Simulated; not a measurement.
WSSe/WSSe (bilayer of trigonal-prismatic sheets), computed twice by G0W0.

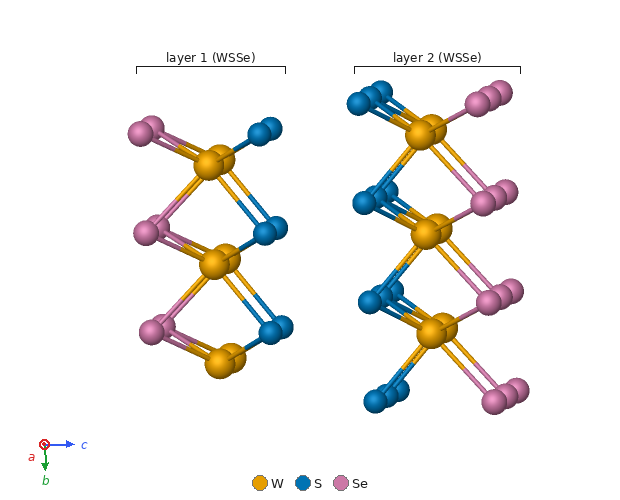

The structure (tungsten orange, sulfur blue, selenium pink). Bonds to atoms that aren't drawn are left out. 2×3×1 cells are drawn. Some periodic images of atoms are drawn too.

The cell holds 6 atoms: 2 W, 2 S and 2 Se. Cell: a = 3.221 Å, b = 3.221 Å, c = 42.000 Å, α = 90.0°, β = 90.0°, γ = 120.0°. Regions: layer 1 (WSSe), 3 atoms (1 W, 1 S and 1 Se); layer 2 (WSSe), 3 atoms (1 W, 1 S and 1 Se). Vacuum lies along c.

```xyz
6
Lattice="3.2206 0.0000 0.0000 -1.6103 2.7891 0.0000 0.0000 0.0000 42.0000" Properties=species:S:1:pos:R:3
W     0.0000    1.8594   18.0238
S     1.6103    0.9297   19.5624
Se    1.6103    0.9297   16.3054
W     1.6103    0.9297   23.9769
S     0.0000    0.0000   22.4372
Se    0.0000    0.0000   25.6946
```

The structure was relaxed with PBE-D3(BJ). The runs that relaxed it are not among those shown. Spin-orbit coupling is left out unless a run names it.

The first (start PBE, 6×6×1 mesh, 556 empty bands, screening to 75 eV, PAW set soft_1 files; 4 threads of Arm Neoverse V1, shared host) gave, on its mesh: starting gap 1.03 eV, G0W0 gap 1.50 eV, mean of 1 + 4πα/V (set by the cell height) 3.91, 11 min.

The second changes empty bands from 556 to 224 and screening cutoff (eV) from 75.0 to 41. What does it give?

It gave: starting gap 1.03 eV, G0W0 gap 1.44 eV, mean of 1 + 4πα/V (set by the cell height) 3.94, 1.9 min. The G0W0 gap moves by −0.06 eV, +0.00 eV from the start and −0.06 eV from the correction. Σc changes by +0.34 eV at the valence top and +0.28 eV at the conduction bottom, and Σx − Vxc between them by +0.00 eV.

Limits: not at the basis limit; coarse mesh for a sheet; no spin-orbit coupling.

[Paths, hosts, dates, memory and timing lines, banners, echoed tables and standing remarks are left out of the program output.]

[Logs are printed without paths, hosts, clocks, repeated set-up lines and the standing remarks that a program may print on its own settings, such as how far it seeks lower states.]

[Runs of the session that timed out or met a known fault of the program may be left out.]

[Cells called generated may have been cut or substituted from an entry of the Crystallography Open Database or the Materials Project.]

[Hosts, paths, dates, database ids (printed as entryN), source tags and the programs' standing remarks are cut or masked in the printed files.]
